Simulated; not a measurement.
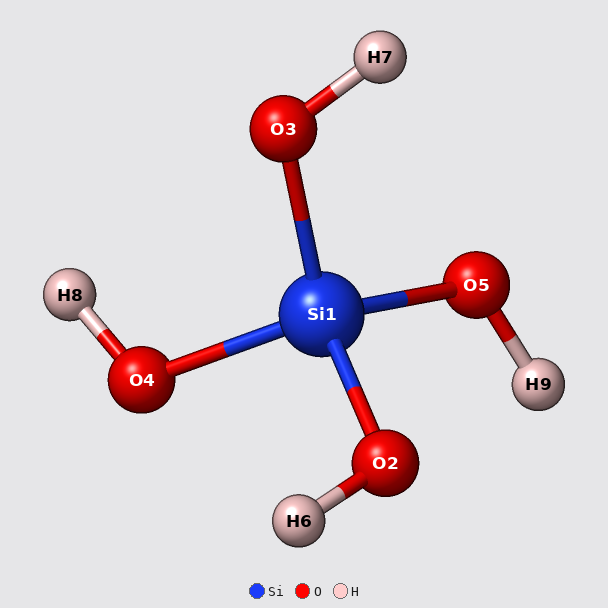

Harmonic vibrations computed with RKS PBE0-D4/def2-TZVP at a stationary point of the same level.

Q: Is this a minimum or a saddle point?

A: A minimum: no imaginary frequency, and the lowest mode lies at 193 cm⁻¹.

Q: List the wavenumbers.

A: 21 modes: 193, 198, 278, 278, 293, 354, 368, 368, 403, 780, 836, 840, 842, 842, 952, 1013, 1013, 3928, 3928, 3929, 3932 cm⁻¹.

Timing: the PBE0-D4/def2-TZVP vibrational analysis behind this (9 atoms in its input) took 45 s (wall time) on 8 threads of Arm Neoverse V2. The host was shared, so the time is rough. The program was a development build.
